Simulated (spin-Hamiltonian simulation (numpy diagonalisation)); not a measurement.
# Zeeman diagram of Mo⁵⁺

Levels of a spin Hamiltonian for Mo⁵⁺ with the field along x. Spin S = 1/2; g = 1.9367, 1.9435 and 1.9253 along x, y and z; A(⁹⁵Mo) = 96.4, 99.5 and 156 MHz along x, y and z.

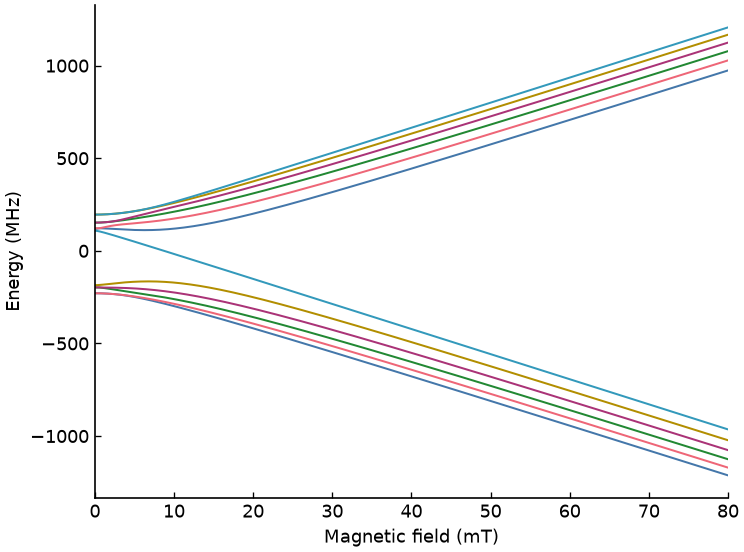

The diagram has 12 levels: 2S + 1 = 2 for the electron spin times 2I + 1 = 6 for the ⁹⁵Mo nucleus. At zero field they fall into nine groups between 0 and 425 MHz above the lowest. The splitting comes from the hyperfine coupling alone. Towards strong fields the slopes approach ±g μ_B/2h = ±13.6 GHz/T.

Values given without a source come from calculations.
